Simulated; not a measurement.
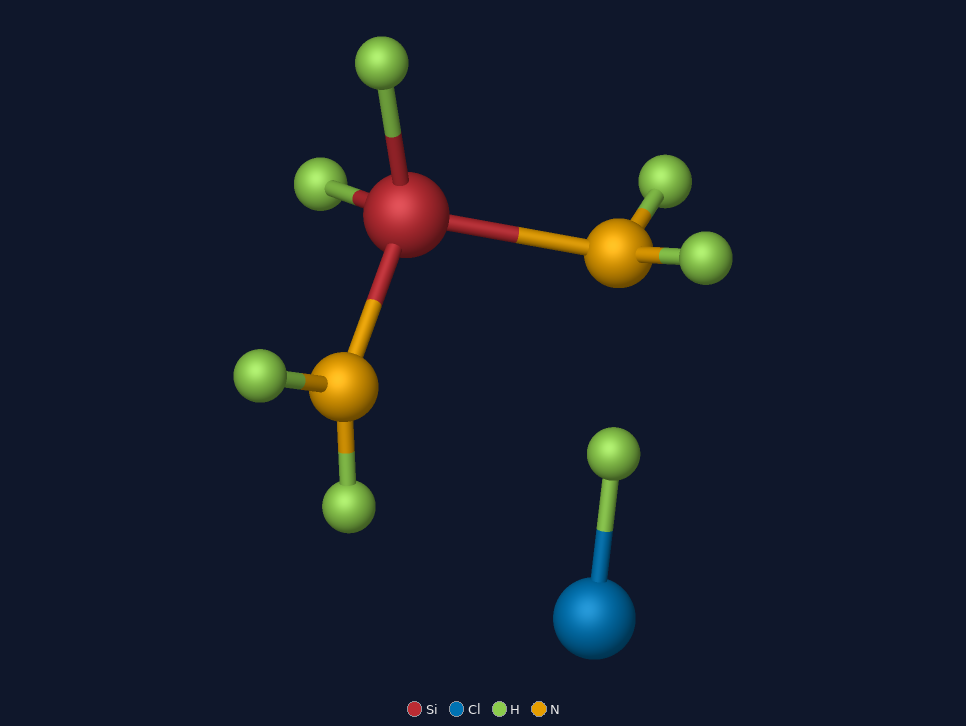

Harmonic vibrations computed with RKS PBE0-D4/def2-TZVP at a stationary point of the same level.

Question: Minimum or transition state?

Answer: A minimum: no imaginary frequency, and the lowest mode lies at 73 cm⁻¹.

Question: How many vibrational modes are there, and where do they lie?

Answer: 27 modes: 73, 81, 173, 213, 290, 375, 429, 579, 613, 721, 764, 824, 879, 893, 921, 931, 973, 992, 1575, 1577, 2000, 2208, 2216, 3550, 3602, 3642, 3713 cm⁻¹.

Run time: the PBE0-D4/def2-TZVP vibrational analysis behind this (11 atoms in its input) took 94 s of wall time on 4 threads (processor not recorded). The program was a development build.
